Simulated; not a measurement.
Geometry relaxation of TaNH₃Cl₅

System: TaNH₃Cl₅.
Method: RKS PBE/def2-SVP.

The input holds or restrains some coordinates. It belongs to a series of runs on one base structure; here: pulled along the bonds that form and break, towards end A. Figures and captions count atoms from 1; the log counts them from 0 in places.

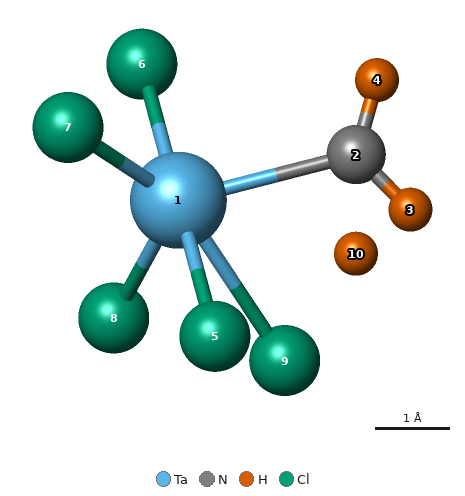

**Figure 1.** The structure as given in the input (ball-and-stick view, seen on its broad side; atoms are numbered from 1 in the order of the input). Sticks mark near contacts. Bond lengths as drawn: Cl–Ta 2.47 to 2.77 Å, H–N 1.06 Å and N–Ta 2.51 Å.

**Input file**
```yaml
crystal:
  periodic: [false, false, false]
  atoms:
    - { symbol: Ta, position_ang: [0.0, 0.0, 0.0] }
    - { symbol: "N", position_ang: [2.51, 0.0, 0.0] }
    - { symbol: H, position_ang: [3.04, -0.5118, 0.762] }
    - { symbol: H, position_ang: [3.04, 0.5118, -0.762] }
    - { symbol: Cl, position_ang: [0.0, 0.0, 2.47] }
    - { symbol: Cl, position_ang: [0.0, 0.0, -2.47] }
    - { symbol: Cl, position_ang: [-1.235, 2.139, 0.0] }
    - { symbol: Cl, position_ang: [-1.235, -2.139, 0.0] }
    - { symbol: Cl, position_ang: [0.8734, -2.2249, 1.3999] }
    - { symbol: H, position_ang: [2.1754, -1.1755, 0.7396] }
basis:
  gaussian: { orbitals: def2-SVP }
hamiltonian:
  xc: pbe
relax:
  f_tol: 0.15
  max_steps: 25
  restrain:
    - { distance: [0, 8], at: 3.67, k: 30.0 }
    - { distance: [9, 1], at: 2.26, k: 30.0 }
    - { distance: [0, 1], at: 2.16, k: 30.0 }
    - { distance: [9, 8], at: 1.37, k: 30.0 }
```

Command:
```bash
dft run input.yaml --threads 4 --pin off --max-ram 5120MiB --backend cpu --events-out ev --progress --plain --runs-dir out
```

**What the program printed**
```
The last accepted step is kept in [file] (removed where the run ends without a failure and the disk answers)
Engine: dft, aarch64-unknown-linux-gnu
Functional definition: PBE
  parameter kappa = 0.804
  parameter beta = 0.06672455060314922
  exchange = pbe_x(kappa = kappa, mu = beta*pi^2/3)
  correlation = pbe_c(beta = beta)
1625 factors; their error is unknown
mean field evaluation 1: about -65647.5571 eV, gradient 6.8e1 eV
mean field evaluation 2: about -65344.3780 eV, gradient 2.8e2 eV
mean field evaluation 4: about -65600.6752 eV, gradient 1.4e2 eV
mean field evaluation 8: about -65659.0546 eV, gradient 1.4e0 eV
mean field evaluation 16: about -65658.9655 eV, gradient 2.6e-2 eV
mean field evaluation 32: about -65653.0186 eV, gradient 1.8e1 eV
mean field -65658.96551883 eV, -2412.9224775718 hartree, gradient 4.4e-5 eV, S^2 0.000000; 3 other end points of the search recorded, 0 dependent functions left out
the calculation of the forces begins
reference -65658.96558129 eV, -2412.9224798670 hartree; 54, 54 occupied and 97, 97 virtual orbitals, 1625 factors
relax step   1: F+E_penalty+E_count = -65658.96551883 eV  Δ(F+E_penalty+E_count) = +0.000e0 eV  max|allowed force component| = 4.864e0 eV/Å  E_restraint = 27.10434750 eV  max|allowed force component, restraints' pulls added| = 2.980e1 eV/Å  Δτ_max = 0.0000 Å  (87 SCF iters, accepted)
  distance Ta 0 - Cl 8 = 2.7700 Å
  distance H 9 - N 1 = 1.4286 Å
  distance Ta 0 - N 1 = 2.5100 Å
  distance H 9 - Cl 8 = 1.7979 Å
these checks for a lower state are left out or cut short: starts, cluster_reference, orbital_swaps, neighbouring_geometries, increment
1625 factors; their error is unknown
mean field -65660.09765875 eV, -2412.9640829465 hartree, gradient 2.0e-5 eV, S^2 0.000000; 0 other end points of the search recorded, 0 dependent functions left out
[... from here on the field's lines of each further geometry are left out, up to the last ...]
relax step   2: F+E_penalty+E_count = -65660.09765875 eV  Δ(F+E_penalty+E_count) = -1.132e0 eV  max|allowed force component| = 4.206e0 eV/Å  E_restraint = 12.59882483 eV  max|allowed force component, restraints' pulls added| = 2.108e1 eV/Å  Δτ_max = 0.1949 Å  (45 SCF iters, accepted)
relax step   3: F+E_penalty+E_count = -65660.99534535 eV  Δ(F+E_penalty+E_count) = -8.977e-1 eV  max|allowed force component| = 3.181e0 eV/Å  E_restraint = 4.27526299 eV  max|allowed force component, restraints' pulls added| = 1.101e1 eV/Å  Δτ_max = 0.1948 Å  (48 SCF iters, accepted)
relax step   4: F+E_penalty+E_count = -65662.13531051 eV  Δ(F+E_penalty+E_count) = -1.140e0 eV  max|allowed force component| = 3.018e0 eV/Å  E_restraint = 0.63081142 eV  max|allowed force component, restraints' pulls added| = 4.826e0 eV/Å  Δτ_max = 0.1948 Å  (41 SCF iters, accepted)
relax step   5: F+E_penalty+E_count = -65663.40499179 eV  Δ(F+E_penalty+E_count) = -1.270e0 eV  max|allowed force component| = 1.577e0 eV/Å  E_restraint = 0.05955664 eV  max|allowed force component, restraints' pulls added| = 1.637e0 eV/Å  Δτ_max = 0.1948 Å  (37 SCF iters, accepted)
relax step   6: F+E_penalty+E_count = -65664.01533611 eV  Δ(F+E_penalty+E_count) = -6.103e-1 eV  max|allowed force component| = 1.661e0 eV/Å  E_restraint = 0.06717220 eV  max|allowed force component, restraints' pulls added| = 1.233e0 eV/Å  Δτ_max = 0.1940 Å  (43 SCF iters, accepted)
relax step   7: F+E_penalty+E_count = -65664.20995590 eV  Δ(F+E_penalty+E_count) = -1.946e-1 eV  max|allowed force component| = 1.503e0 eV/Å  E_restraint = 0.06756879 eV  max|allowed force component, restraints' pulls added| = 1.184e0 eV/Å  Δτ_max = 0.2000 Å  (38 SCF iters, accepted)
relax step   8: F+E_penalty+E_count = -65664.40898359 eV  Δ(F+E_penalty+E_count) = -1.990e-1 eV  max|allowed force component| = 1.582e0 eV/Å  E_restraint = 0.06340528 eV  max|allowed force component, restraints' pulls added| = 7.480e-1 eV/Å  Δτ_max = 0.2000 Å  (37 SCF iters, accepted)
relax step   9: F+E_penalty+E_count = -65664.48585703 eV  Δ(F+E_penalty+E_count) = -7.687e-2 eV  max|allowed force component| = 1.478e0 eV/Å  E_restraint = 0.05997320 eV  max|allowed force component, restraints' pulls added| = 2.697e-1 eV/Å  Δτ_max = 0.2000 Å  (39 SCF iters, accepted)
relax step  10: F+E_penalty+E_count = -65664.51910945 eV  Δ(F+E_penalty+E_count) = -3.325e-2 eV  max|allowed force component| = 1.531e0 eV/Å  E_restraint = 0.05452379 eV  max|allowed force component, restraints' pulls added| = 2.761e-1 eV/Å  Δτ_max = 0.1999 Å  (38 SCF iters, accepted)
relax step  11: F+E_penalty+E_count = -65664.53786477 eV  Δ(F+E_penalty+E_count) = -1.876e-2 eV  max|allowed force component| = 1.621e0 eV/Å  E_restraint = 0.05623587 eV  max|allowed force component, restraints' pulls added| = 1.223e-1 eV/Å  Δτ_max = 0.1999 Å  (38 SCF iters, accepted)
relax step  12: F+E_penalty+E_count = -65664.50379819 eV  Δ(F+E_penalty+E_count) = +3.407e-2 eV  max|allowed force component| = 1.539e0 eV/Å  E_restraint = 0.04462756 eV  max|allowed force component, restraints' pulls added| = 1.732e0 eV/Å  Δτ_max = 0.1950 Å  (39 SCF iters, rejected (line search))
the calculation of the forces begins
reference -65664.54136974 eV, -2413.1273863132 hartree; 54, 54 occupied and 97, 97 virtual orbitals, 1625 factors
relax step  13: F+E_penalty+E_count = -65664.54130557 eV  Δ(F+E_penalty+E_count) = -3.441e-3 eV  max|allowed force component| = 1.563e0 eV/Å  E_restraint = 0.05240055 eV  max|allowed force component, restraints' pulls added| = 9.791e-2 eV/Å  Δτ_max = 0.0949 Å  (33 SCF iters, accepted)
```

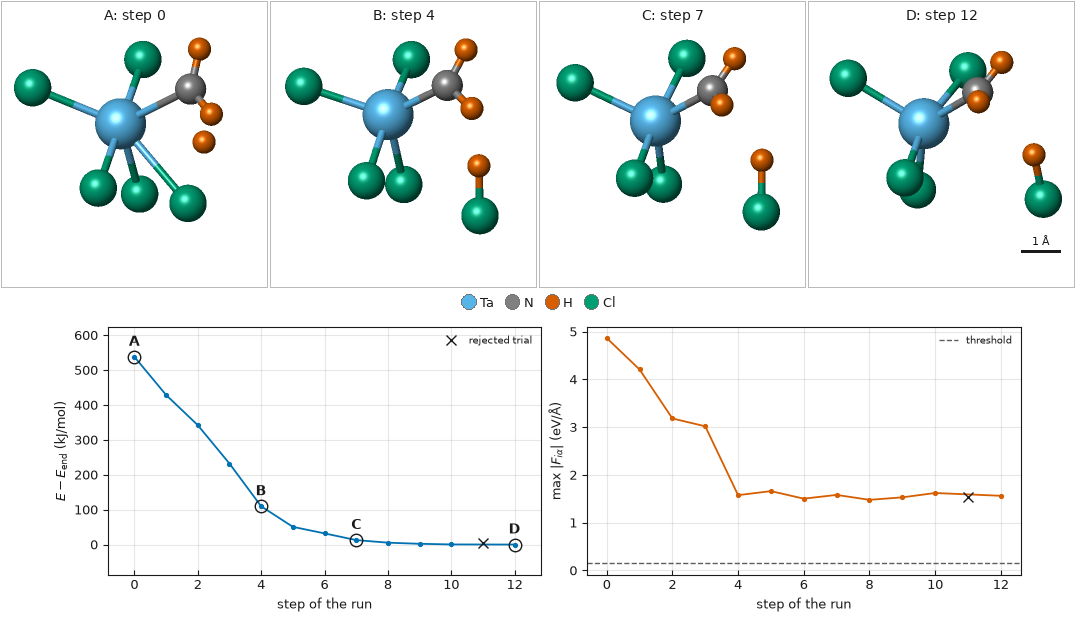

**Figure 2.** Frames of the restrained relaxation (ball-and-stick view, seen at a tilt) above the curves, on which the letters mark them (the first geometry is step 0 here and step 1 in the log).

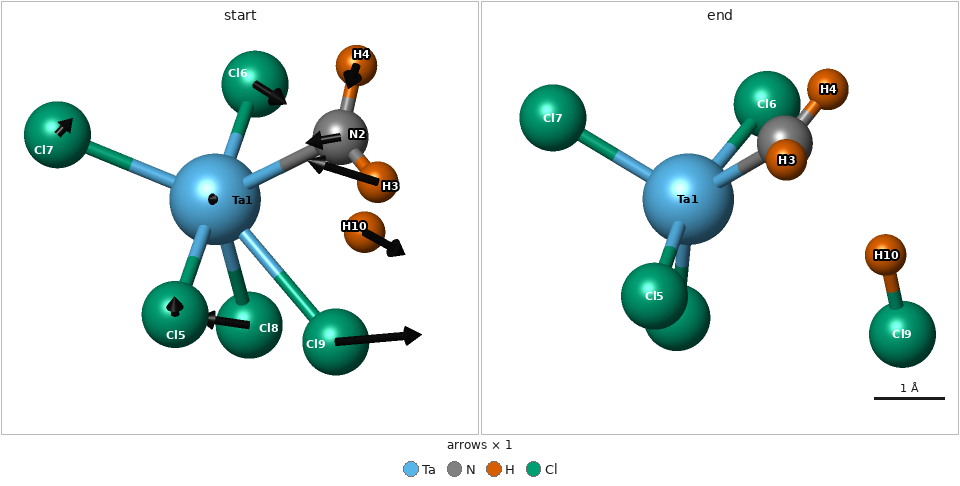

**Figure 3.** Before (left) and after (right) the restrained relaxation, at one scale (ball-and-stick view, seen at a tilt). The black arrows give the displacements, at true length. The energy falls by 538.0 kJ/mol in 12 geometry steps. Largest force component: 4.9 eV/Å at the start, 1.6 eV/Å at the end. The line search rejected the trial step at point 11 (counted from 0) and went back. The largest move after the best rigid fit is that of Cl9, 1.31 Å. Largest moves by element: Cl 1.31 Å, H 1.13 Å, N 0.53 Å, Ta 0.14 Å. Among the contacts that change: Ta1–Cl9 2.770 → 3.670 Å, Cl9–H10 1.798 → 1.344 Å, Ta1–N2 2.510 → 2.107 Å, Ta1–Cl7 2.470 → 2.287 Å. New bonds form: Cl9–H10 (1.80 → 1.34 Å). Bonds break: Ta1–Cl9 (2.77 → 3.67 Å). Among the angles that change: N2–Ta1–Cl8 120.0° → 139.6°, Cl5–Ta1–Cl6 180.0° → 162.5°, Cl7–Ta1–Cl8 120.0° → 109.2°. (Atoms are counted from 1 in the order of the input.)

```
  distance Ta 0 - Cl 8 = 3.6696 Å
  distance H 9 - N 1 = 2.2519 Å
  distance Ta 0 - N 1 = 2.1074 Å
  distance H 9 - Cl 8 = 1.3444 Å
1625 factors; their error is unknown
mean field -65664.54130557 eV, -2413.1273839549 hartree, gradient 2.2e-5 eV, S^2 0.000000; 1 other end points of the search recorded, 0 dependent functions left out
the calculation of the forces begins
reference -65664.54136974 eV, -2413.1273863132 hartree; 54, 54 occupied and 97, 97 virtual orbitals, 1625 factors
Total energy: -65664.54136974 eV, -2413.1273863132 hartree
Atom 0 at    -0.006711     0.101914     0.055911 Å, force     1.531776     0.207372     0.042804 eV/Å
Atom 1 at     2.091713     0.265186     0.160685 Å, force    -1.563377    -0.360856    -0.041197 eV/Å
Atom 2 at     2.592524     0.534696     1.014118 Å, force     0.002176    -0.000027    -0.018989 eV/Å
Atom 3 at     2.699550     0.229306    -0.664723 Å, force    -0.004866     0.004626     0.027935 eV/Å
Atom 4 at     0.152553     0.345053     2.375480 Å, force    -0.003309    -0.012650     0.004526 eV/Å
Atom 5 at     0.461080    -0.467981    -2.167406 Å, force     0.013673     0.003806     0.008249 eV/Å
Atom 6 at    -0.973100     2.131977    -0.363457 Å, force     0.006711    -0.016645    -0.012831 eV/Å
Atom 7 at    -1.662450    -1.515998     0.203880 Å, force    -0.014832     0.010808     0.027895 eV/Å
Atom 8 at     1.593096    -3.087177     0.913817 Å, force     0.450505     0.680115    -0.203618 eV/Å
Atom 9 at     2.220545    -1.937376     0.611194 Å, force    -0.418457    -0.516548     0.165224 eV/Å
Dipole moment:     0.460391     0.321398    -0.034887 e Å
```

**Trajectory as extended XYZ (Å, eV, eV/Å), 13 frames, from step=1 to step=13**
```
10
Properties=species:S:1:pos:R:3:forces:R:3 step=1 energy=-65658.96552
Ta    0.0000    0.0000    0.0000    0.7059  -1.4342   0.9855
N     2.5100    0.0000    0.0000   -3.2378  -0.2629   0.8506
H     3.0400   -0.5118    0.7620    1.6586   2.3117  -0.1582
H     3.0400    0.5118   -0.7620   -0.1858  -1.4443   0.8294
Cl    0.0000    0.0000    2.4700   -0.9816   2.7116  -0.6831
Cl    0.0000    0.0000   -2.4700    0.2749   0.0624   1.7469
Cl   -1.2350    2.1390    0.0000    1.0553  -1.8443   0.0256
Cl   -1.2350   -2.1390    0.0000   -1.8674   2.2149  -1.7741
Cl    0.8734   -2.2249    1.3999    4.8644  -0.5290  -0.8068
H     2.1754   -1.1755    0.7396   -2.2863  -1.7858  -1.0158
10
Properties=species:S:1:pos:R:3:forces:R:3 step=2 energy=-65660.09766
Ta    0.0262    0.1153   -0.0698    1.2786  -2.2467   1.9448
N     2.4515    0.0821   -0.0299   -2.4606  -1.0563   1.8211
H     3.0326   -0.4812    0.7426   -0.5100   2.3230  -1.6104
H     3.0402    0.5081   -0.7666    0.0007  -0.5838   0.1611
Cl   -0.0076    0.0232    2.4582   -0.5934   1.7882  -1.5061
Cl    0.0028    0.0013   -2.4584    0.2016   0.1830   1.1047
Cl   -1.2277    2.1270   -0.0002    0.7826  -1.1090  -0.2007
Cl   -1.2433   -2.1130   -0.0132   -0.6993   2.5710  -1.2384
Cl    1.0084   -2.3342    1.4574    4.2064   0.4088  -0.9779
H     2.0857   -1.3291    0.8192   -2.2065  -2.2782   0.5018
10
Properties=species:S:1:pos:R:3:forces:R:3 step=3 energy=-65660.99535
Ta    0.0598    0.2042   -0.1134    1.5986  -2.8591   2.3002
N     2.3880    0.1719   -0.0607   -1.7710  -1.7932   2.4623
H     3.0075   -0.4500    0.7094   -1.6993   2.5085  -2.1977
H     3.0414    0.5093   -0.7715   -0.0012  -0.0359  -0.3189
Cl   -0.0115    0.0373    2.4336   -0.2662   1.2489  -1.8414
Cl    0.0047    0.0046   -2.4500    0.1672   0.2313   0.5822
Cl   -1.2204    2.1203   -0.0052    0.4093  -0.2908  -0.2752
Cl   -1.2435   -2.0787   -0.0246    0.0394   2.6696  -0.9085
Cl    1.1152   -2.4288    1.5102    3.1814   0.3200  -0.6870
H     2.0275   -1.4905    0.9117   -1.6582  -1.9993   0.8840
10
Properties=species:S:1:pos:R:3:forces:R:3 step=4 energy=-65662.13531
Ta    0.1007    0.2566   -0.1285    1.2377  -3.0178   2.1789
N     2.3048    0.2271   -0.0743   -0.4625  -1.6881   1.8171
H     2.9486   -0.3895    0.6599   -2.0754   2.2070  -1.7956
H     3.0189    0.5110   -0.7717   -0.6592   0.0518  -0.1248
Cl   -0.0102    0.0610    2.3726    0.0316   0.7691  -1.7256
Cl    0.0102    0.0134   -2.4397    0.1794   0.2554   0.2027
Cl   -1.2103    2.1245   -0.0165    0.2032   0.1902  -0.2859
Cl   -1.2234   -1.9964   -0.0431    0.5907   2.4825  -0.5817
Cl    1.2263   -2.5701    1.5852    1.7450  -0.0748  -0.2033
H     2.0033   -1.6379    0.9954   -0.7905  -1.1753   0.5181
10
Properties=species:S:1:pos:R:3:forces:R:3 step=5 energy=-65663.40499
Ta    0.1069    0.2134   -0.0931    0.8747  -1.5765   0.8145
N     2.2413    0.2207   -0.0707   -0.2005  -1.0305   1.0149
H     2.8750   -0.3138    0.6420   -1.4692   1.3560  -0.9231
H     2.9519    0.5142   -0.7770   -0.8981  -0.0331  -0.0340
Cl    0.0018    0.1011    2.2851    0.1623   0.3475  -0.5717
Cl    0.0274    0.0324   -2.4188    0.2419   0.2760  -0.0196
Cl   -1.1817    2.1254   -0.0388    0.2487   0.0637  -0.2535
Cl   -1.1808   -1.8584   -0.0696    0.4846   1.4392  -0.2115
Cl    1.3402   -2.7130    1.6529    1.0842   0.1855  -0.2434
H     1.9868   -1.7223    1.0276   -0.5285  -1.0276   0.4274
10
Properties=species:S:1:pos:R:3:forces:R:3 step=6 energy=-65664.01534
Ta    0.0762    0.1352   -0.0576    1.6607   0.9508  -0.2197
N     2.1787    0.1836   -0.0525   -0.4618  -0.4969   0.4714
H     2.8155   -0.1479    0.7231   -0.8470   0.6761  -0.4926
H     2.8185    0.4595   -0.8292   -0.7190  -0.2466   0.1801
Cl    0.0469    0.1382    2.2753    0.1601   0.1968   0.1178
Cl    0.0941    0.0929   -2.4140    0.3109   0.1450   0.0509
Cl   -1.1250    2.1165   -0.0999    0.1214  -0.0351  -0.0573
Cl   -1.1805   -1.7413   -0.0859   -0.5858  -0.6907  -0.0370
Cl    1.4396   -2.8160    1.6916    0.7779   0.4296  -0.4342
H     2.0047   -1.8211    0.9886   -0.4173  -0.9291   0.4205
10
Properties=species:S:1:pos:R:3:forces:R:3 step=7 energy=-65664.20996
Ta    0.0609    0.1380   -0.0392    1.5031   0.8548  -0.0865
N     2.1608    0.1990   -0.0109   -0.5822  -0.5649   0.4476
H     2.7773    0.0196    0.8255   -0.7909   0.4642  -0.6191
H     2.7849    0.3076   -0.8365   -0.5642  -0.1005   0.2615
Cl    0.0501    0.1830    2.2939    0.1789   0.1583   0.0556
Cl    0.1516    0.0718   -2.3901    0.3116   0.0740   0.0548
Cl   -1.1180    2.1298   -0.1253    0.1043  -0.0548  -0.0302
Cl   -1.2243   -1.7310   -0.0561   -0.4871  -0.5301  -0.0495
Cl    1.4855   -2.8258    1.6367    0.7190   0.4001  -0.5168
H     2.0401   -1.8924    0.8415   -0.3926  -0.7011   0.4827
10
Properties=species:S:1:pos:R:3:forces:R:3 step=8 energy=-65664.40898
Ta    0.0161    0.1328    0.0126    1.5816   0.5730  -0.2551
N     2.1181    0.1823    0.0330   -0.9716  -0.3626   0.4435
H     2.7160    0.1790    0.8875   -0.5181   0.1747  -0.4320
H     2.7119    0.2372   -0.8105   -0.3154  -0.0384   0.1660
Cl    0.0894    0.2652    2.3332    0.1288   0.0816   0.0871
Cl    0.3176   -0.0019   -2.3153    0.1148  -0.0195  -0.0221
Cl   -1.1101    2.1372   -0.1987    0.0593  -0.0687   0.0421
Cl   -1.3668   -1.6891   -0.0076   -0.2639  -0.2366  -0.0030
Cl    1.5498   -2.8621    1.5207    0.5989   0.3693  -0.5571
H     2.1268   -1.9811    0.6845   -0.4144  -0.4730   0.5307
10
Properties=species:S:1:pos:R:3:forces:R:3 step=9 energy=-65664.48586
Ta    0.0021    0.1075    0.0256    1.4784   0.4989  -0.0418
N     2.1046    0.1848    0.1002   -1.3713  -0.2601   0.1799
H     2.6608    0.3592    0.9546   -0.2697  -0.0307  -0.2675
H     2.6849    0.1997   -0.7463   -0.0402   0.0177   0.0315
Cl    0.1339    0.3286    2.3413    0.0428  -0.0078   0.0520
Cl    0.3941   -0.1343   -2.2785    0.0636  -0.0783   0.0226
Cl   -1.0748    2.1225   -0.2502    0.0678  -0.0662   0.0106
Cl   -1.5294   -1.6145    0.0558   -0.0455  -0.1003   0.0206
Cl    1.5941   -2.9385    1.3501    0.4744   0.3881  -0.5082
H     2.1985   -2.0154    0.5868   -0.4003  -0.3614   0.5003
10
Properties=species:S:1:pos:R:3:forces:R:3 step=10 energy=-65664.51911
Ta   -0.0026    0.1055    0.0388    1.4438   0.2842  -0.0372
N     2.0977    0.2248    0.1239   -1.5307  -0.2700   0.0858
H     2.6216    0.4665    0.9752   -0.0875  -0.0272  -0.0949
H     2.6819    0.2451   -0.7175    0.0226  -0.0120  -0.0130
Cl    0.1571    0.2880    2.3585    0.0074   0.0235   0.0247
Cl    0.4394   -0.3225   -2.2283    0.0053  -0.0185   0.0516
Cl   -1.0077    2.1425   -0.2972    0.0693  -0.1061   0.0101
Cl   -1.6140   -1.5594    0.1204    0.0169   0.0181   0.0148
Cl    1.5811   -3.0156    1.1704    0.5098   0.6012  -0.4428
H     2.2143   -1.9754    0.5952   -0.4571  -0.4932   0.4010
10
Properties=species:S:1:pos:R:3:forces:R:3 step=11 energy=-65664.53787
Ta   -0.0221    0.1086    0.0465    1.6215   0.0980   0.0594
N     2.0771    0.2291    0.1503   -1.5431  -0.2498  -0.0125
H     2.5740    0.4991    1.0055    0.0101   0.0108  -0.0123
H     2.6802    0.2254   -0.6784    0.0030  -0.0042   0.0023
Cl    0.1420    0.3289    2.3680   -0.0090   0.0032   0.0036
Cl    0.4397   -0.4215   -2.1885   -0.0018  -0.0117   0.0037
Cl   -0.9625    2.1525   -0.3501   -0.0290   0.0365  -0.0150
Cl   -1.6772   -1.5104    0.1806   -0.0180  -0.0008   0.0165
Cl    1.6068   -3.0518    0.9755    0.5146   0.6169  -0.2371
H     2.3107   -1.9603    0.6299   -0.5482  -0.4990   0.1916
10
Properties=species:S:1:pos:R:3:forces:R:3 step=12 energy=-65664.50380 accepted=F
Ta    0.0044    0.0951    0.0623    1.4118   0.1655  -0.0081
N     2.1012    0.2735    0.1684   -1.5391  -0.3386   0.0977
H     2.5843    0.6113    1.0115   -0.0149  -0.0895  -0.1347
H     2.7078    0.2310   -0.6580    0.0095   0.0126   0.0595
Cl    0.1448    0.3444    2.3846    0.0432   0.0111  -0.0166
Cl    0.4711   -0.5072   -2.1549   -0.0053  -0.0060   0.0747
Cl   -0.9573    2.1187   -0.3873    0.0134  -0.0027   0.0046
Cl   -1.6825   -1.4933    0.2467    0.0407   0.0201  -0.0229
Cl    1.5871   -3.1457    0.8058    0.6993   1.2890  -0.1440
H     2.2077   -1.9282    0.6605   -0.6586  -1.0615   0.0898
10
Properties=species:S:1:pos:R:3:forces:R:3 step=13 energy=-65664.54131
Ta   -0.0067    0.1019    0.0559    1.5318   0.2074   0.0428
N     2.0917    0.2652    0.1607   -1.5634  -0.3609  -0.0412
H     2.5925    0.5347    1.0141    0.0022   0.0000  -0.0190
H     2.6995    0.2293   -0.6647   -0.0049   0.0046   0.0279
Cl    0.1526    0.3451    2.3755   -0.0033  -0.0126   0.0045
Cl    0.4611   -0.4680   -2.1674    0.0137   0.0038   0.0082
Cl   -0.9731    2.1320   -0.3635    0.0067  -0.0166  -0.0128
Cl   -1.6624   -1.5160    0.2039   -0.0148   0.0108   0.0279
Cl    1.5931   -3.0872    0.9138    0.4505   0.6801  -0.2036
H     2.2205   -1.9374    0.6112   -0.4185  -0.5165   0.1652
```

**Summary**

- outcome: converged under the restraints of the input
- total energy: −65664.5414 eV
- mean-field energy: −65664.5414 eV
- largest force (length of the vector) at the end, held atoms and coordinates included: 1.605 eV/Å
- hardware: 4 threads of Arm Neoverse V2, 24 GiB of memory available, shared host
- wall time: 36 s (CPU time 2.3 min)
- peak memory: 0.26 GiB
